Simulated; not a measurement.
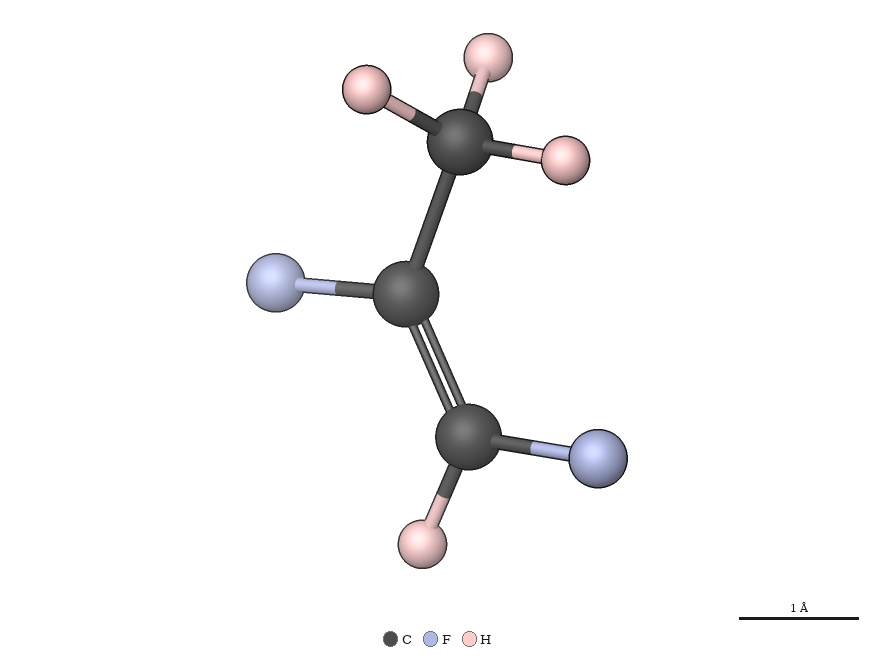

A ball-and-stick model of a molecule.

The computed structure is the end point of a PBE0-D4/def2-TZVP optimisation.

Give the formula.

Answer. C3H4F2, 9 atoms: 3 carbon, 4 hydrogen and 2 fluorine.

Count the bonded pairs by element.

Answer. 4 C–H, 2 C–C, 2 C–F.

Which point group does it belong to?

Answer. Cs.

What is its SMILES?

Answer. C/C(F)=C\F

How many sets of symmetry-equivalent atoms are there?

Answer. 8: 1 C, 1 C, 1 F, 1 C, 1 F, 1 H, 2 H, 1 H.

More results for the same structure follow; atom numbers are the same in all pictures, views and colours differ.

## Vibrations

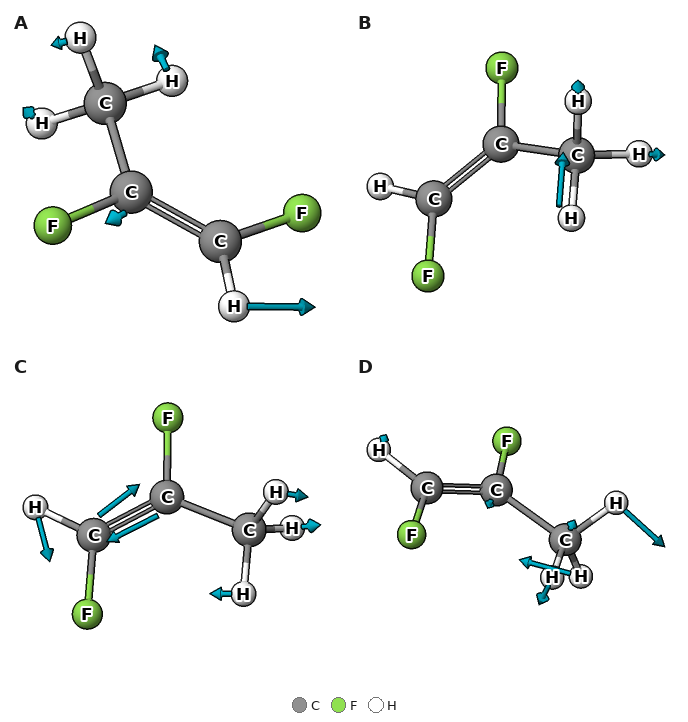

4 normal modes of one molecule or complex, as arrows. Harmonic vibrations computed with RKS PBE0-D4/def2-TZVP at a stationary point of the same level.

Match the panels to the wavenumbers 1060 cm⁻¹, 1253 cm⁻¹, 1805 cm⁻¹, 3168 cm⁻¹.

Answer. A: 1253 cm⁻¹
B: 3168 cm⁻¹, C–H stretching
C: 1805 cm⁻¹
D: 1060 cm⁻¹, C–C–H bending

## Electronic properties

Method: RKS HSE06-D4/def2-TZVPP.

Give the dispersion correction at this level.

Answer. −9.8 kJ/mol.

Give the HOMO energy (Kohn–Sham orbital) at this level.

Answer. −6.73 eV.

Give the LUMO energy (Kohn–Sham orbital) at this level.

Answer. 0.18 eV.

## Dipole moment

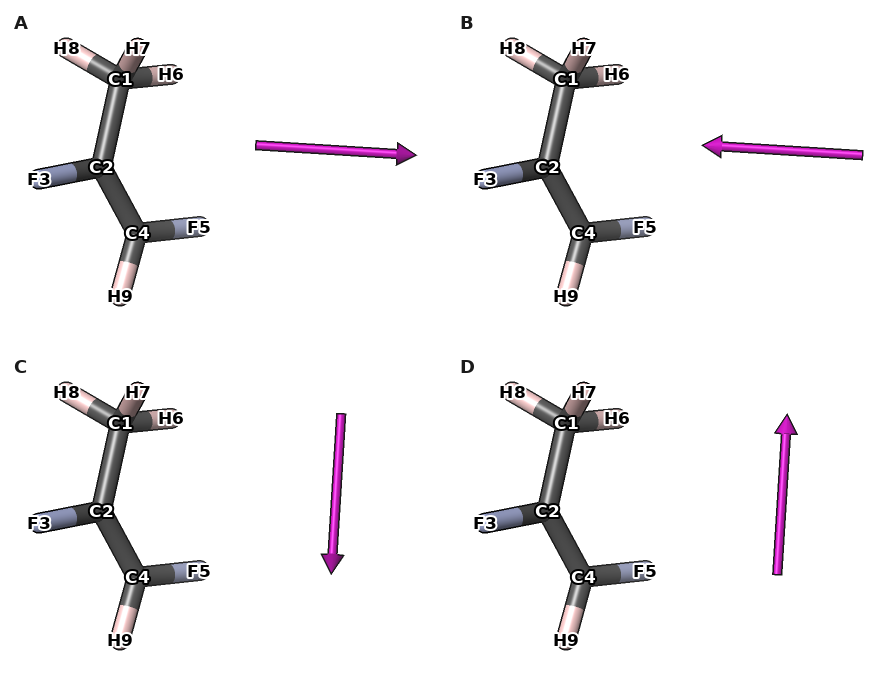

The same molecule four times, each with an arrow. Level of theory: RKS PBE0-D4/def2-TZVP.

Which arrow points along the dipole moment, from the negative to the positive end?

Answer. D. The dipole moment is 0.70 D; it points from the side of H9 to the side of H7, H8 (the outermost atoms at the two ends).

Wall-clock times with 9 atoms in the input: HSE06-D4/def2-TZVPP single point, 2.5 s; PBE0-D4/def2-TZVP relaxation, 16 s; PBE0-D4/def2-TZVP vibrational analysis, 1.8 min. They ran on 2 threads (processor not recorded). This isn't a like-for-like benchmark. The program was a development build.
